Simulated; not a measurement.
# K3Cl2: one candidate structure

Where does K3Cl2 go from the start given, anti-tetradymite type (R-3m, No. 166)?

Method: DFT PBE, scalar-relativistic, plane waves, PAW.

1 further run of the same task is left out (it didn't finish).

## 1. Starting point

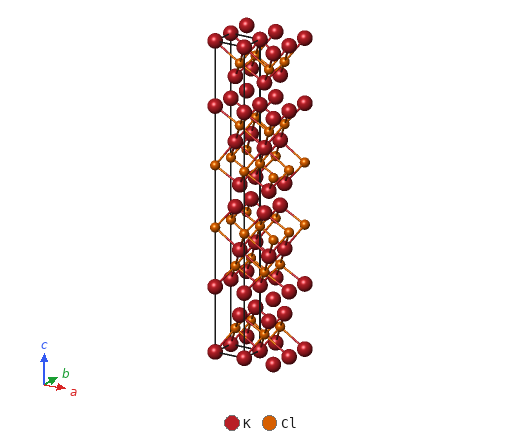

Start, viewed slightly off an axis; potassium red, chlorine orange. 2×2×1 cells are drawn. Atoms on the faces are drawn again on the opposite ones. The cell drawn here is the conventional one.

Coordinates:

```xyz
5
Lattice="2.1698 1.2527 10.0579 -2.1698 1.2527 10.0579 0.0000 -2.5054 10.0579" Properties=species:S:1:pos:R:3 pbc="T T T"
K     0.0000    0.0000    0.0000
K     0.0000    0.0000    6.3214
K     0.0000    0.0000   23.8523
Cl    0.0000    0.0000   12.0695
Cl    0.0000    0.0000   18.1042
```

## 2. Probe: one point at the start

input.yaml

```yaml
crystal:
  lattice:
    - [2.1697529549, 1.2527074526, 10.0579055652]
    - [-2.1697529549, 1.2527074526, 10.0579055652]
    - [0.0, -2.5054149051, 10.0579055652]
  atoms:
    - { symbol: K, position: [0.0, 0.0, 0.0] }
    - { symbol: K, position: [0.2095, 0.2095, 0.2095] }
    - { symbol: K, position: [0.7905, 0.7905, 0.7905] }
    - { symbol: Cl, position: [0.4, 0.4, 0.4] }
    - { symbol: Cl, position: [0.6, 0.6, 0.6] }
basis:
  ecutwfc: 420
kpoints:
  mp_grid: { grid: [6, 6, 6] }
hamiltonian:
  xc: pbe
scf:
  occupations: { method: gaussian, width: 0.1 }
  lower_state_search: "off"
output:
  forces: true
  stress: true
  eigenvalues: true
```

Started as:

```
> dft run input.yaml --threads 1 --pin off --max-ram 2560MiB --backend cpu --events-out ev --progress --plain --runs-dir out
```

What it wrote, shortened:

```text
[...]
SCF converged after 8 iterations
Free energy (F): -6779.249456 eV
[...]
E sigma→0 (E₀):  -6779.246527 eV
Entropy (-TS):   -0.005859 eV (-1.172 meV/atom)
Fermi energy:    5.631499 eV
[...]
--- Forces (eV/Å), atoms counted from 1 ---
  atom   1  K     -0.00000000     0.00000000    -0.00000000
  atom   2  K      0.00000000     0.00000000     0.62489298
  atom   3  K      0.00000000    -0.00000000    -0.62489298
  atom   4  Cl     0.00000000    -0.00000000    -0.55255889
  atom   5  Cl     0.00000000     0.00000000     0.55255889
[...]
--- Stress (GPa, compression-positive) ---
        2.549124       0.000000       0.000000
        0.000000       2.549124       0.000000
        0.000000       0.000000       3.829211
  P = ⅓ Tr σ = 2.9758 GPa (29.758 kbar)
--- Band table (eV; the first three rows and the last of 32) ---
  k-point 0: bands = ["-26.5620", "-26.4628", "-26.4049", "-11.4773", "-11.3879", "-10.0248", "-10.0248", "-9.9866", "-9.9469", "-9.9469", "-9.9388", "-9.8519", "-9.8519", "-9.6515", "-0.0934", "0.4242", "0.6730", "0.6730", "0.7766", "0.7766", "4.3318", "7.1319", "7.2007", "8.3573", "8.5449"]
[...]
```

It took 6.9 s on 1 thread of Intel Xeon Platinum 8259CL at 2.50GHz (Skylake/Cascade Lake), shared host; peak memory 0.48 GiB.

Read-out: pressure 3.0 GPa, largest force 0.62 eV/Å, gap on this mesh none (metal). With stress or forces this large, a rough relaxation on a coarse mesh goes ahead of the careful one.

[end of part 1 of 3]
